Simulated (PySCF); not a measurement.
# C$_{4}$H$_{12}$B$_{2}$Si (SMILES BBC[SiH2]CC=C): what the fields show

```
atom    x (Å)    y (Å)    z (Å)
   B  -2.6580   1.4484   0.7470
   B  -2.5390   0.2270  -0.3195
   C  -1.7714  -1.1119  -0.0497
  Si  -0.0141  -1.0096  -0.8008
   C   1.0156   0.3256   0.0991
   C   2.3677   0.4486  -0.5052
   C   3.4808  -0.0158   0.0338
   H  -1.8627   2.3079   0.8427
   H  -3.5731   1.5595   1.4753
   H  -3.0342   0.3075  -1.3882
   H  -2.2467  -1.9674  -0.5283
   H  -1.6604  -1.3518   1.0081
   H   0.6455  -2.3146  -0.6275
   H  -0.0746  -0.7038  -2.2373
   H   0.4946   1.2816   0.0322
   H   1.1043   0.0718   1.1565
   H   2.3987   0.9360  -1.4713
   H   3.4803  -0.5093   0.9922
   H   4.4369   0.0795  -0.4515
```

Geometry: GFN2-xTB.

All numbers below come from PySCF, PBE0/pcSseg-1, SCF density, gas phase, non-relativistic.

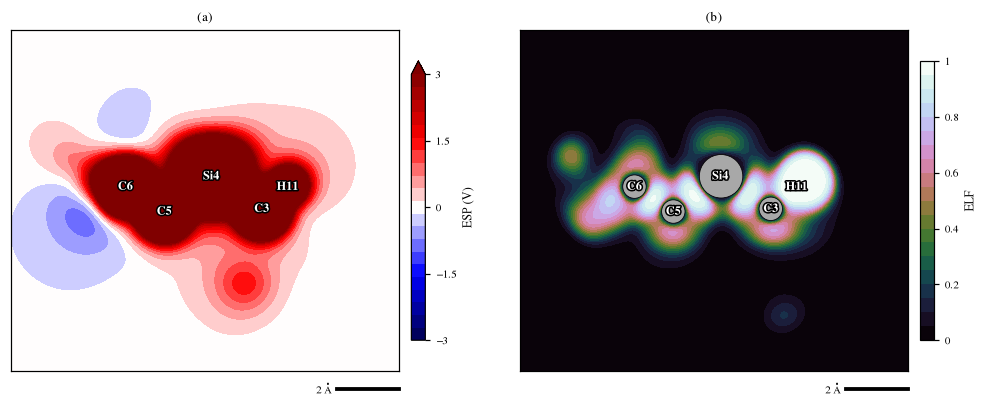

Figure 1. (a) electrostatic potential; (b) electron localisation function on the plane of atoms Si4, C5 and C6. Grey discs cover the atomic cores in the ELF map.

Question: Read the bonding off the picture.

Answer: The section cuts through C, Si and H sites.
C–Si (1.91 Å): the ELF peaks at about 0.95 between the atoms, as expected for a covalent bond.
C–H (1.09 Å): the ELF climbs to about 1 towards the hydrogen, as it does in any bond to H; an ordinary covalent bond to hydrogen.
C–C (1.49 Å): the ELF peaks at about 0.95 between the atoms, as expected for localised, covalent bonding.
In this plane, outside the dense part of the molecule, the potential is most negative (−0.9 V) near C7, which lies off the plane.

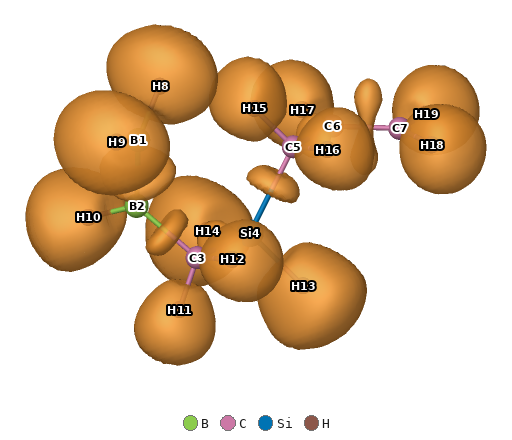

Figure 2. Isosurface of the ELF at 0.85 (orange), seen at an oblique angle. Core shells and regions of very low density are left out.

Question: Identify the bonds, lone pairs and shells in this picture.

Answer: The ELF exceeds this value in one region between bonded B–B atoms (shared pairs), one region between bonded B–C atoms (shared pairs), two regions between bonded C–C atoms (shared pairs), two regions between bonded C–Si atoms (shared pairs) and twelve regions around hydrogen nuclei. Along the contacts the grid gives the following. C–C (1.32 Å): the ELF peaks at about 0.95 between the atoms (a short, multiple covalent bond). C–B (1.57 Å): the ELF peaks at about 0.95 between the atoms, as expected for a covalent bond.

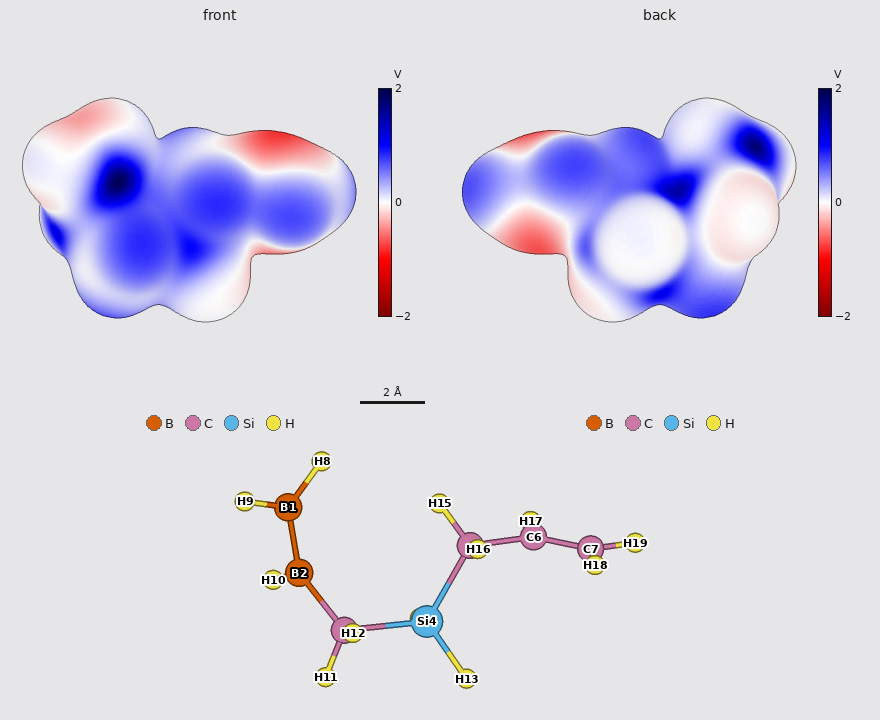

Figure 3. The molecular electrostatic potential painted on the density surface at 0.002 e/bohr³, seen from the front and from behind; red is negative and blue positive. The bare structure is drawn below in the same view.

Question: Where is the surface potential most negative and most positive?

Answer: The most negative region (about −0.8 V, or −18 kcal/mol for a unit charge) lies over the π face of C6 and C7, the most positive (about +1.7 V, or +39 kcal/mol for a unit charge) over B1.

Question: What dipole moment does the calculation give?

Answer: Its dipole moment is 0.48 D.

Cost: the PBE0/pcSseg-1 NMR shielding run behind this (19 atoms in its input) took 67 s (wall time) on one thread of Arm Neoverse N1, with a peak memory of 0.84 GiB. The host was shared, so the time is rough.
